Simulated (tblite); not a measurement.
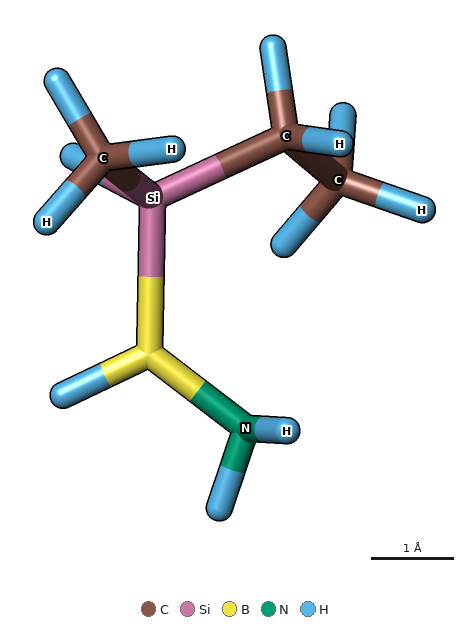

**Figure 1.** The input geometry (stick view, seen at a tilt).

## Geometry relaxation, with input and output: C3H12BNSi (part 1 of 2)

- system: C3H12BNSi
- method: GFN2-xTB geometry optimisation, gas phase (tblite 0.8.0)

It belongs to a series of runs on one base structure; here: Si replaced by C.

**Log**
```
step      E/eV     max force
  0    -500.09833    2.731
  1    -500.41078    1.824
  2    -500.56694    1.090
  3    -500.66097    1.055
  4    -500.86342    1.612
  5    -500.93414    0.910
  6    -500.99508    0.526
  7    -501.03525    0.632
  8    -501.05723    0.583
  9    -501.08295    0.503
 10    -501.10390    0.332
 11    -501.12361    0.359
 12    -501.13606    0.297
 13    -501.14999    0.300
 14    -501.15844    0.265
 15    -501.16533    0.219
 16    -501.17110    0.208
 17    -501.17554    0.165
 18    -501.17810    0.117
 19    -501.17984    0.113
 20    -501.18149    0.135
 21    -501.18344    0.145
 22    -501.18571    0.116
 23    -501.18808    0.146
 24    -501.19059    0.160
 25    -501.19359    0.171
 26    -501.19726    0.157
 27    -501.20096    0.135
 28    -501.20418    0.150
 29    -501.20724    0.172
 30    -501.21041    0.195
 31    -501.21390    0.145
 32    -501.21756    0.177
 33    -501.22143    0.222
 34    -501.22569    0.217
 35    -501.23008    0.165
 36    -501.23375    0.138
 37    -501.23648    0.245
 38    -501.23931    0.139
 39    -501.24240    0.148
 40    -501.24509    0.147
 41    -501.24729    0.129
 42    -501.24991    0.145
 43    -501.25245    0.177
 44    -501.25546    0.191
 45    -501.25858    0.162
 46    -501.26146    0.140
 47    -501.26495    0.148
 48    -501.26842    0.156
 49    -501.27323    0.195
 50    -501.27845    0.203
 51    -501.28583    0.223
 52    -501.29388    0.237
 53    -501.30424    0.310
 54    -501.30820    0.549
 55    -501.31923    0.213
 56    -501.32282    0.117
 57    -501.32557    0.089
 58    -501.32673    0.086
 59    -501.32853    0.096
 60    -501.32959    0.083
 61    -501.33063    0.085
 62    -501.33148    0.085
 63    -501.33226    0.076
 64    -501.33298    0.081
 65    -501.33373    0.095
 66    -501.33444    0.085
 67    -501.33506    0.054
 68    -501.33559    0.054
 69    -501.33607    0.054
 70    -501.33656    0.067
 71    -501.33717    0.057
 72    -501.33768    0.046
 73    -501.33808    0.052
 74    -501.33843    0.047
 75    -501.33879    0.048
 76    -501.33915    0.042
 77    -501.33942    0.038
 78    -501.33965    0.041
 79    -501.33994    0.043
 80    -501.34042    0.056
 81    -501.34111    0.068
 82    -501.34181    0.062
 83    -501.34229    0.040
 84    -501.34259    0.040
 85    -501.34287    0.041
 86    -501.34328    0.043
 87    -501.34388    0.045
 88    -501.34423    0.041
 89    -501.34449    0.033
 90    -501.34473    0.032
 91    -501.34496    0.026
 92    -501.34513    0.027
 93    -501.34524    0.021
 94    -501.34530    0.022
 95    -501.34537    0.021
 96    -501.34545    0.024
 97    -501.34555    0.023
 98    -501.34561    0.015
 99    -501.34565    0.013
100    -501.34568    0.013
101    -501.34572    0.018
102    -501.34576    0.017
103    -501.34580    0.016
104    -501.34584    0.016
105    -501.34588    0.015
106    -501.34594    0.019
107    -501.34604    0.024
108    -501.34615    0.028
109    -501.34625    0.028
110    -501.34635    0.028
111    -501.34645    0.032
112    -501.34659    0.032
113    -501.34673    0.024
114    -501.34683    0.020
115    -501.34689    0.015
116    -501.34693    0.015
117    -501.34696    0.011
118    -501.34698    0.009
```

**Trajectory as extended XYZ (Å, eV, eV/Å), 12 of the 119 frames kept, from step=0 to step=118**
```
18
Properties=species:S:1:pos:R:3:forces:R:3 step=0 energy=-500.09833
C     2.1009   -0.7163   -0.3592    0.5540  -0.1740  -0.0920
C     1.3846    0.4511    0.3010    1.6960   0.7350   1.1670
Si   -0.2856    0.7019   -0.4106   -0.9980  -0.4080  -0.8830
C    -1.2155    1.9479    0.6093   -0.2860   0.8740   0.7560
B    -1.3561   -0.8910   -0.5447   -0.1650  -2.1490   0.6830
N    -1.1039   -2.1883    0.1608   -2.4560   1.1910  -0.0930
H     2.9653   -0.3489   -0.9553   -0.5250  -0.3940   0.4110
H     1.3811   -1.1663   -1.0545    0.6130  -0.4570   0.3060
H     2.4792   -1.4268    0.4080   -0.3580   0.2770  -0.8130
H     1.3453    0.3546    1.4170    0.1490   0.0090  -0.8890
H     1.9745    1.3595    0.0879   -0.0970  -0.1920   0.4410
H    -0.1666    1.2525   -1.7784    0.1820   0.1810  -0.1070
H    -0.9969    2.9526    0.2133   -0.2720  -0.3330   0.6010
H    -2.2869    1.7462    0.4859    0.3440   0.3520   0.3280
H    -0.9237    1.8723    1.6876   -0.4830   0.3250  -0.9670
H    -2.2700   -0.8620   -1.3059    0.2850  -0.2590  -0.0490
H    -1.8087   -2.8872   -0.1696    0.9520   0.4950   0.4580
H    -1.2256   -2.1457    1.1959    0.8650  -0.0710  -1.2590
18
Properties=species:S:1:pos:R:3:forces:R:3 step=11 energy=-501.12361
C     2.1477   -0.7233   -0.3664   -0.0890   0.1170   0.0680
C     1.4299    0.4623    0.2902   -0.3240   0.1540   0.0140
Si   -0.3660    0.6836   -0.4108    0.1570  -0.0010  -0.0900
C    -1.2591    2.0191    0.6347    0.0810  -0.1380  -0.1190
B    -1.4789   -0.9483   -0.5824    0.2720  -0.0170   0.0460
N    -1.4215   -2.0761    0.2162    0.0480  -0.0880  -0.1170
H     3.0007   -0.3955   -0.9534    0.0210   0.0110   0.0040
H     1.4684   -1.2442   -1.0382    0.0990  -0.1460   0.0190
H     2.5025   -1.4200    0.3880    0.0440  -0.1010  -0.0590
H     1.3822    0.3278    1.3731   -0.0010  -0.1160  -0.0280
H     2.0134    1.3746    0.1534   -0.0780  -0.0420  -0.0700
H    -0.1169    1.2822   -1.7653   -0.0500  -0.0290   0.1880
H    -1.0386    3.0251    0.2934    0.0240  -0.0250   0.1020
H    -2.3317    1.8675    0.5522    0.0050   0.1070   0.1030
H    -0.9746    1.9303    1.6798   -0.1020   0.1230  -0.0240
H    -2.2115   -1.0213   -1.4975   -0.0830  -0.0730  -0.0770
H    -1.8765   -2.9415   -0.0349   -0.1640   0.0980   0.0880
H    -0.8782   -2.1959    1.0561    0.1390   0.1650  -0.0480
18
Properties=species:S:1:pos:R:3:forces:R:3 step=21 energy=-501.18344
C     2.1469   -0.7319   -0.3610   -0.0190   0.0310   0.0180
C     1.3898    0.4364    0.2903    0.0070   0.0010   0.0310
Si   -0.3833    0.6720   -0.4198    0.0240   0.1100  -0.0910
C    -1.2613    2.0174    0.6422    0.0280  -0.0370  -0.0290
B    -1.4426   -0.9720   -0.6445   -0.0790  -0.0330   0.0460
N    -1.3793   -2.0701    0.1888    0.0180  -0.0150   0.0790
H     2.9921   -0.3695   -0.9425   -0.0270  -0.0360   0.0100
H     1.5045   -1.2978   -1.0354    0.0240   0.0110   0.0240
H     2.5284   -1.4254    0.3878    0.0220   0.0430  -0.0310
H     1.3551    0.2899    1.3712   -0.0570  -0.0430  -0.0070
H     1.9539    1.3591    0.1470   -0.0040  -0.0410   0.0140
H    -0.1256    1.3194   -1.7401   -0.0250   0.0220   0.0540
H    -1.0065    3.0192    0.3050    0.0050  -0.0740   0.0370
H    -2.3425    1.9165    0.5701    0.0720   0.0180   0.0020
H    -0.9953    1.9505    1.6955   -0.0160  -0.0260  -0.0780
H    -2.2118   -1.0658   -1.5310   -0.0330  -0.0010  -0.0290
H    -1.9548   -2.8904    0.0716    0.0480   0.0130  -0.0080
H    -0.7763   -2.1513    0.9931    0.0140   0.0560  -0.0430
18
Properties=species:S:1:pos:R:3:forces:R:3 step=32 energy=-501.21756
C     2.1433   -0.7377   -0.3500   -0.0210  -0.0040  -0.0190
C     1.3261    0.3930    0.2872    0.0790  -0.0200   0.0270
Si   -0.3972    0.6804   -0.5120   -0.0560   0.0150  -0.0010
C    -1.2304    1.9852    0.6158    0.0040   0.0070   0.0140
B    -1.4764   -0.9567   -0.6845   -0.0660  -0.0620   0.0040
N    -1.3351   -2.0068    0.1995    0.0970  -0.0360   0.0910
H     2.9455   -0.3327   -0.9652   -0.0760  -0.0540  -0.0030
H     1.5155   -1.3579   -0.9893    0.0660  -0.0440   0.0330
H     2.5964   -1.3822    0.4054   -0.0040   0.0720  -0.0690
H     1.1808    0.1813    1.3483    0.0010  -0.0300   0.0190
H     1.9082    1.3132    0.2508   -0.0110   0.0160   0.0540
H    -0.1534    1.4382   -1.7581    0.0720  -0.0360  -0.1580
H    -0.9078    2.9849    0.3390   -0.0740  -0.0120   0.0870
H    -2.3130    1.9420    0.5267    0.0610   0.0680   0.0300
H    -0.9716    1.8304    1.6601   -0.0710   0.0310  -0.0150
H    -2.3037   -1.1018   -1.5091   -0.0010   0.0280  -0.0430
H    -1.8718   -2.8623    0.1698    0.0500   0.1050   0.0030
H    -0.6641   -2.0043    0.9539   -0.0500  -0.0420  -0.0530
18
Properties=species:S:1:pos:R:3:forces:R:3 step=43 energy=-501.25245
C     2.1284   -0.7404   -0.3558   -0.0160   0.0170   0.0140
C     1.2637    0.3417    0.2930   -0.0340   0.0230  -0.0080
Si   -0.4067    0.7235   -0.5943    0.0270  -0.1690   0.0470
C    -1.2195    1.9868    0.5995   -0.0160   0.0260   0.0020
B    -1.4913   -0.9224   -0.7008    0.0040  -0.0450   0.0250
N    -1.2609   -1.9409    0.2032   -0.0280  -0.0200   0.0400
H     2.8369   -0.3083   -1.0579   -0.0570   0.0340  -0.0420
H     1.5240   -1.4624   -0.9019   -0.0310  -0.0210   0.0420
H     2.6990   -1.2804    0.3992    0.0610  -0.0010  -0.0360
H     1.0189    0.0291    1.3126    0.0130   0.0000  -0.0170
H     1.8520    1.2525    0.4011    0.0350  -0.0010   0.0240
H    -0.0932    1.4113   -1.8741    0.0030   0.0230   0.0960
H    -0.8515    2.9950    0.4504    0.0140   0.0530  -0.0450
H    -2.2987    2.0086    0.4899   -0.0280   0.0330  -0.0780
H    -1.0131    1.7234    1.6326    0.0110  -0.0270   0.0350
H    -2.3609   -1.1128   -1.4712    0.0160   0.0240  -0.0310
H    -1.7770   -2.8086    0.2367    0.0420   0.0860  -0.0060
H    -0.5588   -1.8894    0.9261   -0.0160  -0.0360  -0.0650
18
Properties=species:S:1:pos:R:3:forces:R:3 step=54 energy=-501.30820
C     2.0932   -0.7165   -0.3875    0.1890  -0.0730  -0.0920
C     1.2702    0.3010    0.4030    0.0250  -0.0890  -0.1650
Si   -0.3756    0.7031   -0.5017    0.1070  -0.0770  -0.3160
C    -1.2371    2.0268    0.5585   -0.1000   0.0430   0.0170
B    -1.4686   -0.9236   -0.6810   -0.0350   0.0150   0.0090
N    -1.2427   -1.9714    0.1876    0.0510   0.0030   0.1310
H     2.4757   -0.2668   -1.3204   -0.1660  -0.2010   0.4830
H     1.4763   -1.5806   -0.6682    0.2090   0.2210   0.0900
H     2.9465   -1.0806    0.2064   -0.2250   0.1300  -0.2800
H     1.0359   -0.1073    1.3910    0.1150   0.0120  -0.0280
H     1.8716    1.1964    0.5679   -0.0310  -0.0610   0.0260
H     0.0319    1.3701   -1.7701   -0.0300  -0.0020   0.0670
H    -0.7799    2.9991    0.4518    0.1270   0.1470   0.0370
H    -2.2792    2.1360    0.2846   -0.1000  -0.0240  -0.0250
H    -1.1985    1.7476    1.6038   -0.0390   0.0490   0.1520
H    -2.3362   -1.0548   -1.4657   -0.0090  -0.0490   0.0310
H    -1.7730   -2.8260    0.2373   -0.0450  -0.0340  -0.1050
H    -0.5191   -1.9464    0.8910   -0.0430  -0.0100  -0.0310
18
Properties=species:S:1:pos:R:3:forces:R:3 step=64 energy=-501.33298
C     2.0979   -0.7150   -0.3896   -0.0030  -0.0080  -0.0250
C     1.2815    0.2862    0.4162   -0.0070   0.0080  -0.0140
Si   -0.3654    0.6999   -0.4850   -0.0740  -0.0010  -0.0330
C    -1.2451    2.0483    0.5539    0.0180   0.0010   0.0010
B    -1.4715   -0.9230   -0.6647    0.0100  -0.0180  -0.0060
N    -1.2532   -1.9856    0.1883    0.0190  -0.0100   0.0550
H     2.3833   -0.2761   -1.3417    0.0140  -0.0140  -0.0440
H     1.5084   -1.6065   -0.5964    0.0450  -0.0250  -0.0140
H     3.0069   -1.0170    0.1277    0.0230   0.0080   0.0530
H     1.0774   -0.1320    1.4048    0.0060   0.0200   0.0130
H     1.8792    1.1827    0.5803    0.0010   0.0080   0.0160
H     0.0512    1.3757   -1.7431   -0.0180  -0.0140   0.0250
H    -0.7576    3.0130    0.4620    0.0110   0.0090   0.0140
H    -2.2738    2.1683    0.2279    0.0050   0.0170  -0.0020
H    -1.2647    1.7896    1.6090   -0.0120  -0.0020  -0.0020
H    -2.3366   -1.0709   -1.4495    0.0010   0.0460   0.0000
H    -1.7869   -2.8397    0.1876   -0.0240  -0.0380  -0.0280
H    -0.5397   -1.9915    0.9006   -0.0150   0.0120  -0.0080
```

Timing: the GFN2-xTB geometry optimisation behind this (18 atoms in its input) took 0.8 s (wall time) on one thread of AMD EPYC 7R13, with a peak memory of 0.18 GiB. The host was shared, so the time is rough.
